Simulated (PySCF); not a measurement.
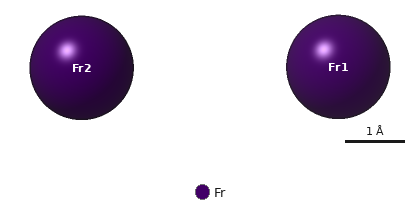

Fig. 1: The input geometry (ball-and-stick view, seen on its broad side; atoms are numbered from 1 in the order of the input).

# Fr₂: geometry relaxation (part 1 of 2)

The run: geometry relaxation of Fr₂. Method and program: RHF/crenbl, optimize (PySCF 2.14.0).

Figures and captions count atoms from 1; the log counts them from 0 in places.

The input:
```python
from pyscf import gto, scf
from pyscf.geomopt.geometric_solver import optimize

mol = gto.M(
    atom='Fr 0 0 0; Fr 0 0 4.41',
    basis='crenbl',
    ecp={'Fr': 'crenbl'},
    charge=0,
    spin=0,
    symmetry=True,
    verbose=4,
)
mf = scf.RHF(mol)
mf.kernel()
mol_eq = optimize(mf, maxsteps=30)
print('optimised geometry (angstrom)')
print(mol_eq.tostring('raw'))
print('orbital energies (hartree):', mf.mo_energy[..., max(0, mol.nelec[1]-3):mol.nelec[0]+3].round(4))
```

Command:
```bash
OMP_NUM_THREADS=1 python input.py
```

The program's output:
```
PySCF version 2.14.0

[INPUT] verbose = 4
[INPUT] num. atoms = 2
[INPUT] num. electrons = 18
[INPUT] charge = 0
[INPUT] spin (= nelec alpha-beta = 2S) = 0
[INPUT] symmetry True subgroup None
[INPUT] Mole.unit = angstrom
[INPUT] Symbol           X                Y                Z      unit          X                Y                Z       unit  Magmom
[INPUT]  1 Fr     0.000000000000   0.000000000000   0.000000000000 AA    0.000000000000   0.000000000000   0.000000000000 Bohr   0.0
[INPUT]  2 Fr     0.000000000000   0.000000000000   4.410000000000 AA    0.000000000000   0.000000000000   8.333692209332 Bohr   0.0

nuclear repulsion = 9.71958142506123
point group symmetry = Dooh
symmetry origin: [0.        0.        4.1668461]
symmetry axis x: [1. 0. 0.]
symmetry axis y: [0. 1. 0.]
symmetry axis z: [0. 0. 1.]
num. orbitals of irrep A1g = 14
num. orbitals of irrep E1gx = 9
num. orbitals of irrep E1gy = 9
num. orbitals of irrep A1u = 14
num. orbitals of irrep E1uy = 9
num. orbitals of irrep E1ux = 9
num. orbitals of irrep E2gx = 4
num. orbitals of irrep E2gy = 4
num. orbitals of irrep E2uy = 4
num. orbitals of irrep E2ux = 4
number of shells = 28
number of NR pGTOs = 80
number of NR cGTOs = 80
basis = crenbl
ecp = {'Fr': 'crenbl'}

******** <class 'pyscf.scf.hf_symm.SymAdaptedRHF'> ********
method = SymAdaptedRHF
initial guess = minao
damping factor = 0
level_shift factor = 0
DIIS = <class 'pyscf.scf.diis.CDIIS'>
diis_start_cycle = 1
diis_space = 8
diis_damp = 0
SCF conv_tol = 1e-09
SCF conv_tol_grad = None
SCF max_cycles = 50
direct_scf = True
direct_scf_tol = 1e-13
Freeze 0 electrons in irreps []
    18 free electrons in irreps A1g E1gx E1gy A1u E1uy E1ux E2gx E2gy E2uy E2ux
Set gradient conv threshold to 3.16228e-05
Initial guess from minao.
init E= -21.781923720925
HOMO (A1g) = -0.219102971298711  LUMO (A1u) = -0.124079154318216  gap/eV = 2.58573
cycle= 1 E= -37.8266662949943  delta_E=  -16  |g|= 0.706  |ddm|= 71.1
HOMO (A1g) = -0.104940624587303  LUMO (A1u) = 0.00981032645216207  gap/eV = 3.12253
cycle= 2 E= -37.8705948372382  delta_E= -0.0439  |g|= 0.0795  |ddm|= 10.5
HOMO (A1g) = -0.120465929124431  LUMO (A1u) = 0.00604190423589523  gap/eV = 3.44245
cycle= 3 E= -37.8719399226753  delta_E= -0.00135  |g|= 0.031  |ddm|= 1.58
HOMO (A1g) = -0.117604428065106  LUMO (A1u) = 0.00585810516321161  gap/eV = 3.35959
cycle= 4 E= -37.8722643506239  delta_E= -0.000324  |g|= 0.00184  |ddm|= 0.212
HOMO (A1g) = -0.117946286635774  LUMO (A1u) = 0.00564221436801216  gap/eV = 3.36301
cycle= 5 E= -37.8722713827026  delta_E= -7.03e-06  |g|= 0.000592  |ddm|= 0.039
HOMO (A1g) = -0.118011329087853  LUMO (A1u) = 0.00557570303545218  gap/eV = 3.36297
cycle= 6 E= -37.8722729126833  delta_E= -1.53e-06  |g|= 0.000163  |ddm|= 0.0165
HOMO (A1g) = -0.118012716801411  LUMO (A1u) = 0.00556895677852132  gap/eV = 3.36283
cycle= 7 E= -37.8722730112432  delta_E= -9.86e-08  |g|= 2.43e-05  |ddm|= 0.00403
HOMO (A1g) = -0.118011709407407  LUMO (A1u) = 0.0055693984442593  gap/eV = 3.36281
cycle= 8 E= -37.872273012572  delta_E= -1.33e-09  |g|= 3.64e-06  |ddm|= 0.00128
HOMO (A1g) = -0.11801134707322  LUMO (A1u) = 0.00556955124865155  gap/eV = 3.36281
cycle= 9 E= -37.8722730126025  delta_E= -3.06e-11  |g|= 7.83e-07  |ddm|= 9.68e-05
HOMO (A1g) = -0.118011467357727  LUMO (A1u) = 0.00556942816692341  gap/eV = 3.36281
Extra cycle  E= -37.8722730126031  delta_E= -5.68e-13  |g|= 3.21e-07  |ddm|= 2.26e-05
converged SCF energy = -37.8722730126031
Create scanner for <class 'pyscf.grad.rhf.Gradients'>
Create scanner for <class 'pyscf.scf.hf_symm.SymAdaptedRHF'>
input.py

Current date and time:

#|     Arguments passed to driver run_optimizer():      |#
customengine              <pyscf.geomopt.geometric_solver.PySCFEngine object>
logIni                    [file]
maxiter                   30
----------------------------------------------------------
Custom engine selected.
Bonds will be generated from interatomic distances less than 1.20 times sum of covalent radii
6 internal coordinates being used (instead of 6 Cartesians)
Internal coordinate system (atoms numbered from 1):
Distance 1-2
Translation-X 1-2
Translation-Y 1-2
Translation-Z 1-2
Rotation-A 1-2
Rotation-B 1-2
Rotation-C 1-2
<class 'geometric.internal.Distance'> : 1
<class 'geometric.internal.TranslationX'> : 1
<class 'geometric.internal.TranslationY'> : 1
<class 'geometric.internal.TranslationZ'> : 1
<class 'geometric.internal.RotationA'> : 1
<class 'geometric.internal.RotationB'> : 1
<class 'geometric.internal.RotationC'> : 1
> ===== Optimization Info: ====
> Job type: Energy minimization
> Maximum number of optimization cycles: 30
> Initial / maximum trust radius (Angstrom): 0.100 / 0.300
> Convergence Criteria:
> Will converge when all 5 criteria are reached:
>  |Delta-E| < 1.00e-06
>  RMS-Grad  < 3.00e-04
>  Max-Grad  < 4.50e-04
>  RMS-Disp  < 1.20e-03
>  Max-Disp  < 1.80e-03
> === End Optimization Info ===

Geometry optimization cycle 1
Cartesian coordinates (Angstrom)
 Atom        New coordinates             dX        dY        dZ
  Fr   0.000000   0.000000   0.000000    0.000000  0.000000  0.000000
  Fr   0.000000   0.000000   4.410000    0.000000  0.000000  0.000000

WARN: Unable to to identify input symmetry using original axes.
Different symmetry axes will be used.

WARN: Mole.unit (angstrom) is changed to Bohr

New geometry
   1 Fr     0.000000000000   0.000000000000  -2.205000000000 AA    0.000000000000   0.000000000000  -4.166846104666 Bohr
   2 Fr     0.000000000000   0.000000000000   2.205000000000 AA    0.000000000000   0.000000000000   4.166846104666 Bohr

******** <class 'pyscf.scf.hf.SymAdaptedRHF_Scanner'> ********
method = SymAdaptedRHF_Scanner
initial guess = minao
damping factor = 0
level_shift factor = 0
DIIS = <class 'pyscf.scf.diis.CDIIS'>
diis_start_cycle = 1
diis_space = 8
diis_damp = 0
SCF conv_tol = 1e-09
SCF conv_tol_grad = None
SCF max_cycles = 50
direct_scf = True
direct_scf_tol = 1e-13
Freeze 0 electrons in irreps []
    18 free electrons in irreps A1g E1gx E1gy A1u E1uy E1ux E2gx E2gy E2uy E2ux
Set gradient conv threshold to 3.16228e-05
init E= -37.8722730126031
HOMO (A1g) = -0.118011480526874  LUMO (A1u) = 0.00556938238525517  gap/eV = 3.36281
cycle= 1 E= -37.8722730126034  delta_E= -3.13e-13  |g|= 1.73e-07  |ddm|= 6.37e-06
HOMO (A1g) = -0.118011495144577  LUMO (A1u) = 0.00556935766825783  gap/eV = 3.36281
Extra cycle  E= -37.8722730126035  delta_E= -2.84e-14  |g|= 8.35e-08  |ddm|= 2.4e-06
converged SCF energy = -37.8722730126035

******** <class 'pyscf.grad.rhf.Gradients_Scanner'> for <class 'pyscf.scf.hf.SymAdaptedRHF_Scanner'> ********
unit = Eh/Bohr
--------------- SymAdaptedRHF_Scanner gradients ---------------
         x                y                z
0 Fr     0.0000000000     0.0000000000     0.0055714743
1 Fr     0.0000000000     0.0000000000    -0.0055714743
----------------------------------------------
cycle 1: E = -37.8722730126  dE = -37.8723  norm(grad) = 0.00787925
Step    0 : Gradient = 5.571e-03/5.571e-03 (rms/max) Energy = -37.8722730126
Hessian Eigenvalues: 7.04923e-03 5.00000e-02 5.00000e-02 ... 5.00000e-02 5.00000e-02 5.00000e-02

Geometry optimization cycle 2
Cartesian coordinates (Angstrom)
 Atom        New coordinates             dX        dY        dZ
  Fr   0.000000   0.000000  -0.100000    0.000000  0.000000  2.105000
  Fr   0.000000   0.000000   4.510000    0.000000  0.000000  2.305000
New geometry
   1 Fr     0.000000000000   0.000000000000  -2.305000000003 AA    0.000000000000   0.000000000000  -4.355818717129 Bohr
   2 Fr     0.000000000000   0.000000000000   2.305000000003 AA    0.000000000000   0.000000000000   4.355818717129 Bohr

******** <class 'pyscf.scf.hf.SymAdaptedRHF_Scanner'> ********
method = SymAdaptedRHF_Scanner
initial guess = minao
damping factor = 0
level_shift factor = 0
DIIS = <class 'pyscf.scf.diis.CDIIS'>
diis_start_cycle = 1
diis_space = 8
diis_damp = 0
SCF conv_tol = 1e-09
SCF conv_tol_grad = None
SCF max_cycles = 50
direct_scf = True
direct_scf_tol = 1e-13
Freeze 0 electrons in irreps []
    18 free electrons in irreps A1g E1gx E1gy A1u E1uy E1ux E2gx E2gy E2uy E2ux
Set gradient conv threshold to 3.16228e-05
init E= -37.8632020810754
HOMO (A1g) = -0.119348996471892  LUMO (A1u) = 0.00128914157184767  gap/eV = 3.28273
cycle= 1 E= -37.8739084011118  delta_E= -0.0107  |g|= 0.00385  |ddm|= 0.193
HOMO (A1g) = -0.116360703709492  LUMO (A1u) = 0.00482635691822919  gap/eV = 3.29767
cycle= 2 E= -37.8739159965804  delta_E= -7.6e-06  |g|= 0.00132  |ddm|=  0.1
HOMO (A1g) = -0.116581212756844  LUMO (A1u) = 0.00481235286531656  gap/eV = 3.30329
cycle= 3 E= -37.8739169182396  delta_E= -9.22e-07  |g|= 0.000454  |ddm|= 0.00977
HOMO (A1g) = -0.116567065026684  LUMO (A1u) = 0.00483368052831179  gap/eV = 3.30348
cycle= 4 E= -37.8739171198876  delta_E= -2.02e-07  |g|= 0.000136  |ddm|= 0.00449
HOMO (A1g) = -0.116554033449738  LUMO (A1u) = 0.00486092464182075  gap/eV = 3.30387
cycle= 5 E= -37.8739171605835  delta_E= -4.07e-08  |g|= 3.83e-05  |ddm|= 0.0022
HOMO (A1g) = -0.116549379167439  LUMO (A1u) = 0.00487002666458403  gap/eV = 3.30399
cycle= 6 E= -37.8739171634724  delta_E= -2.89e-09  |g|= 4.91e-06  |ddm|= 0.000791
HOMO (A1g) = -0.116548790966414  LUMO (A1u) = 0.00487125507656927  gap/eV = 3.30401
cycle= 7 E= -37.8739171635235  delta_E= -5.11e-11  |g|= 7.74e-07  |ddm|= 0.000199
HOMO (A1g) = -0.116548716850713  LUMO (A1u) = 0.00487134628340224  gap/eV = 3.30401
Extra cycle  E= -37.8739171635246  delta_E= -1.08e-12  |g|= 3.08e-07  |ddm|= 1.75e-05
converged SCF energy = -37.8739171635246

******** <class 'pyscf.grad.rhf.Gradients_Scanner'> for <class 'pyscf.scf.hf.SymAdaptedRHF_Scanner'> ********
unit = Eh/Bohr
--------------- SymAdaptedRHF_Scanner gradients ---------------
         x                y                z
0 Fr     0.0000000000     0.0000000000     0.0032052878
1 Fr     0.0000000000     0.0000000000    -0.0032052878
----------------------------------------------
cycle 2: E = -37.8739171635  dE = -0.00164415  norm(grad) = 0.00453296
Step    1 : Displace = 1.000e-01/1.000e-01 (rms/max) Trust = 1.000e-01 (=) Grad = 3.205e-03/3.205e-03 (rms/max) E (change) = -37.8739171635 (-1.644e-03) Quality = 1.026
Hessian Eigenvalues: 6.26066e-03 5.00000e-02 5.00000e-02 ... 5.00000e-02 5.00000e-02 5.00000e-02

Geometry optimization cycle 3
Cartesian coordinates (Angstrom)
 Atom        New coordinates             dX        dY        dZ
  Fr   0.000000   0.000000  -0.235462    0.000000  0.000000  2.069538
  Fr   0.000000   0.000000   4.645462    0.000000  0.000000  2.340462
New geometry
   1 Fr     0.000000000000   0.000000000000  -2.440462179961 AA    0.000000000000   0.000000000000  -4.611805137484 Bohr
   2 Fr     0.000000000000   0.000000000000   2.440462179961 AA    0.000000000000   0.000000000000   4.611805137484 Bohr
```

The PySCF run behind this (2 atoms in its input) needed 13 s (wall time) on one thread of Arm Neoverse V1. The host was shared with other jobs, which can slow a run.
